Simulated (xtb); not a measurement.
**quartet C3H4Br at 3 levels**

We compute a comparison of 3 runs (GFN2-xTB, GFN0-xTB, GFN1-xTB) of quartet C3H4Br. 

Program for the calculation: xtb 6.7.1.

8 further runs of the same task are left out: 8 set aside as unsound or not needed.

## (1) The structure to begin with

The species is C3H4Br (8 atoms), meant as a quartet with charge 0. As SMILES of the parent species, `[CH2]/C=C\Br`. The shape is that of a GFN2-xTB optimisation. That shape belongs to the parent species and isn't relaxed for this state.

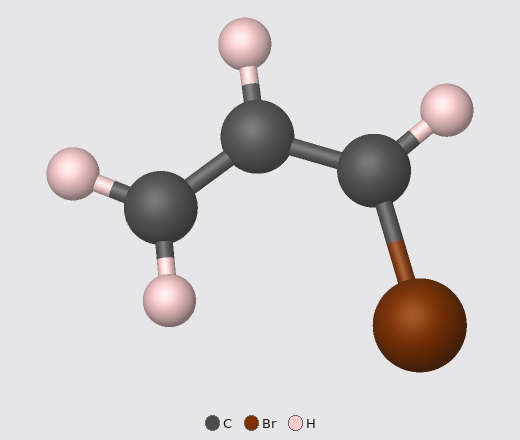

The structure, seen from a chosen angle (carbon dark grey, bromine brown, hydrogen pink).

## (2) Energy and gradient at GFN2-xTB (run 1)

xcontrol reads:

```
$chrg 0
$spin 3
$end
```

struc.tmol reads:

```
$coord
     -0.252354026683      2.316294002738     -0.339394811983  c
      0.998531284252      0.158944864342      0.294816172703  c
      0.021580672343     -2.263419465771      0.265506520510  c
     -3.302409786351     -2.999770147492     -0.676994384147  br
      0.661668705276      4.126349273949     -0.263408924512  h
     -2.194293284132      2.273246041619     -0.943993788296  h
      2.955777323311      0.287994261393      0.881613928922  h
      1.111518009244     -3.899619933516      0.781874184064  h
$end
```

Launch:

```bash
$ xtb struc.tmol --grad --json -I xcontrol --parallel 1 > out.txt 2> xtb.err
```

Output:

```text
* xtb version 6.7.1
[...]
          :  # basis functions                  26          :
[...]
          :  # electrons                        23          :
[...]
          :  Hamiltonian                  GFN2-xTB          :
[...]
          :  net charge                          0          :
          :  unpaired electrons                  3          :
[...]
   *** convergence criteria satisfied after 23 iterations ***
[...]
         ::                     SUMMARY                     ::
         :::::::::::::::::::::::::::::::::::::::::::::::::::::
         :: total energy             -12.227375358664 Eh    ::
         :: gradient norm              0.150375601681 Eh/a0 ::
         :: HOMO-LUMO gap              0.279045128758 eV    ::
         ::.................................................::
         :: SCC energy               -12.385345062593 Eh    ::
         :: -> isotropic ES            0.000820320415 Eh    ::
         :: -> anisotropic ES         -0.001527982384 Eh    ::
         :: -> anisotropic XC         -0.007381472200 Eh    ::
         :: -> dispersion             -0.004526425842 Eh    ::
         :: repulsion energy           0.157969703929 Eh    ::
         :: add. restraining           0.000000000000 Eh    ::
         :: total charge               0.000000000000 e     ::
         :::::::::::::::::::::::::::::::::::::::::::::::::::::
[...]
        13        0.9955           -0.2083850              -5.6704 (HOMO)
        14        0.0045           -0.1981303              -5.3914 (LUMO)
[...]
     #   Z          covCN         q      C6AA      α(0)
     1   6 c        2.842    -0.072    29.793     8.945
     2   6 c        2.951     0.007    27.874     8.659
     3   6 c        2.834    -0.062    29.539     8.906
     4  35 br       0.986    -0.053   186.440    22.016
     5   1 h        0.926     0.047     2.354     2.399
     6   1 h        0.926     0.062     2.175     2.306
     7   1 h        0.925     0.028     2.610     2.526
     8   1 h        0.927     0.043     2.403     2.424
[...]
molecular dipole:
                 x           y           z       tot (Debye)
 q only:        0.226       0.309       0.034
   full:        1.460       0.589       0.382       4.117
molecular quadrupole (traceless):
[...]
          | TOTAL ENERGY              -12.227375358664 Eh   |
          | GRADIENT NORM               0.150375601681 Eh/α |
          | HOMO-LUMO GAP               0.279045128758 eV   |
           -------------------------------------------------
[...]
```

Standard error:

```text
normal termination of xtb
```

Run time: 0.047 s. Hardware: 1 thread of Intel Xeon Platinum 8375C at 2.90GHz (Ice Lake), shared host.

## (3) Energy and forces at GFN0-xTB (run 2)

mol.coord reads:

```
$coord
     -0.252354026683      2.316294002738     -0.339394811983  c
      0.998531284252      0.158944864342      0.294816172703  c
      0.021580672343     -2.263419465771      0.265506520510  c
     -3.302409786351     -2.999770147492     -0.676994384147  br
      0.661668705276      4.126349273949     -0.263408924512  h
     -2.194293284132      2.273246041619     -0.943993788296  h
      2.955777323311      0.287994261393      0.881613928922  h
      1.111518009244     -3.899619933516      0.781874184064  h
$end
```

Launch:

```bash
$ xtb --json --gfn 0 --grad --uhf 3 --parallel 1 -- mol.coord | tee xtb.out
```

Output:

```text
* xtb version 6.7.1
[...]
          :  # basis functions                  30          :
[...]
          :  # electrons                        23          :
[...]
 Zeroth order Hamiltonian       ...        0 min,  0.000 sec ( 11.031%)
[...]
         ::                     SUMMARY                     ::
         :::::::::::::::::::::::::::::::::::::::::::::::::::::
         :: total energy             -11.952962638011 Eh    ::
         :: gradient norm              0.121237220003 Eh/a0 ::
         :: HOMO-LUMO gap              0.341084492818 eV    ::
         ::.................................................::
         :: H0 energy                -12.084702256883 Eh    ::
         :: repulsion energy           0.163611318507 Eh    ::
         :: electrostat energy        -0.030034354607 Eh    ::
         :: -> Gsolv                   0.000000000000 Eh    ::
         ::    -> Gsasa                0.000000000000 Eh    ::
         ::    -> Gshift               0.000000000000 Eh    ::
         :: dispersion energy         -0.001837345028 Eh    ::
         :: short-range corr.          0.000000000000 Eh    ::
         :: add. restraining           0.000000000000 Eh    ::
         :: total charge               0.000000000000 e     ::
         :::::::::::::::::::::::::::::::::::::::::::::::::::::
[...]
        13        0.9986           -0.2346356              -6.3848 (HOMO)
        14        0.0014           -0.2221010              -6.0437 (LUMO)
[...]
     #   Z          covCN         q      C6AA      α(0)
     1   6 c        2.842    -0.323    39.127    10.219
     2   6 c        2.951    -0.027    30.215     8.987
     3   6 c        2.834     0.013    29.250     8.835
     4  35 br       0.986    -0.239   187.226    22.077
     5   1 h        0.926     0.166     1.288     1.775
     6   1 h        0.926     0.203     1.086     1.629
     7   1 h        0.925     0.103     1.762     2.076
     8   1 h        0.927     0.106     1.729     2.056
[...]
          | TOTAL ENERGY              -11.952962638011 Eh   |
          | GRADIENT NORM               0.121237220003 Eh/α |
          | HOMO-LUMO GAP               0.341084492818 eV   |
           -------------------------------------------------
[...]
```

Standard error:

```text
normal termination of xtb
```

Run time: 0.043 s. Hardware: 1 thread of Intel Xeon Platinum 8375C at 2.90GHz (Ice Lake), shared host.

## (4) Energy and gradient at GFN1-xTB (run 3)

struc.tmol is that of step 2.

Launch:

```bash
$ xtb struc.tmol -u 3 --gfn 1 --grad | tee struc.out
```

Output:

```text
* xtb version 6.7.1
[...]
          :  # basis functions                  30          :
[...]
          :  # electrons                        23          :
[...]
          :  Hamiltonian                  GFN1-xTB          :
[...]
          :  net charge                          0          :
          :  unpaired electrons                  3          :
[...]
   *** convergence criteria satisfied after 14 iterations ***
[...]
         ::                     SUMMARY                     ::
         :::::::::::::::::::::::::::::::::::::::::::::::::::::
         :: total energy             -12.077936070201 Eh    ::
         :: gradient norm              0.117833274105 Eh/a0 ::
         :: HOMO-LUMO gap              0.493454153892 eV    ::
         ::.................................................::
         :: SCC energy               -12.234062171603 Eh    ::
         :: -> electrostatic           0.000604827044 Eh    ::
         :: repulsion energy           0.158723031902 Eh    ::
         :: dispersion energy         -0.002596930500 Eh    ::
         :: halogen bond corr.         0.000000000000 Eh    ::
         :: add. restraining           0.000000000000 Eh    ::
         :: total charge               0.000000000000 e     ::
         :::::::::::::::::::::::::::::::::::::::::::::::::::::
[...]
        13        0.9999           -0.2321653              -6.3175 (HOMO)
        14        0.0001           -0.2140312              -5.8241 (LUMO)
[...]
     #   Z sym  total        # sym  WBO       # sym  WBO       # sym  WBO
 ---------------------------------------------------------------------------
     1   6 c    3.743 --     2 c    1.530     5 h    0.982     6 h    0.977
                             3 c    0.188
     2   6 c    3.924 --     1 c    1.530     3 c    1.378     7 h    0.964
     3   6 c    3.669 --     2 c    1.378     4 br   1.162     8 h    0.924
                             1 c    0.188
     4  35 br   1.370 --     3 c    1.162
     5   1 h    1.006 --     1 c    0.982
     6   1 h    1.012 --     1 c    0.977
     7   1 h    1.007 --     2 c    0.964
     8   1 h    1.001 --     3 c    0.924
 ---------------------------------------------------------------------------
[...]
          | TOTAL ENERGY              -12.077936070201 Eh   |
          | GRADIENT NORM               0.117833274105 Eh/α |
          | HOMO-LUMO GAP               0.493454153892 eV   |
           -------------------------------------------------
[...]
```

Standard error:

```text
normal termination of xtb
```

It took 0.039 s on 1 thread of Intel Xeon Platinum 8375C at 2.90GHz (Ice Lake), shared host.

## (5) Overview of the runs

| run | level | energy (Eh) | dipole moment (D) | HOMO energy (eV) | LUMO energy (eV) | wall time |
| --- | --- | --- | --- | --- | --- | --- |
| 1 | GFN2-xTB | -12.227375 | 4.12 | -5.67 | -5.39 | 0.047 s |
| 2 | GFN0-xTB | -11.952963 | 1.48 | -6.38 | -6.04 | 0.043 s |
| 3 | GFN1-xTB | -12.077936 | 2.34 | -6.32 | -5.82 | 0.039 s |

## (6) Results

| quantity | value |
| --- | --- |
| run 3: total energy | -12.07794 Eh |
| run 3: dipole moment | 2.34 D |
| run 3: HOMO energy (partly filled) | -6.32 eV |
| run 3: LUMO energy | -5.82 eV |
| run 3: dispersion energy | -6.82 kJ/mol |
| run 3: largest force on an atom | 4.860 eV/Å |

**Reading.** The dipole moment (its size) runs from 1.48 D (GFN0-xTB) to 4.12 D (GFN2-xTB). The two dipoles point in opposite directions. Force-field and semi-empirical energies have zeros of their own, so their totals don't compare. All runs together took 0.13 s, the longest 0.047 s.
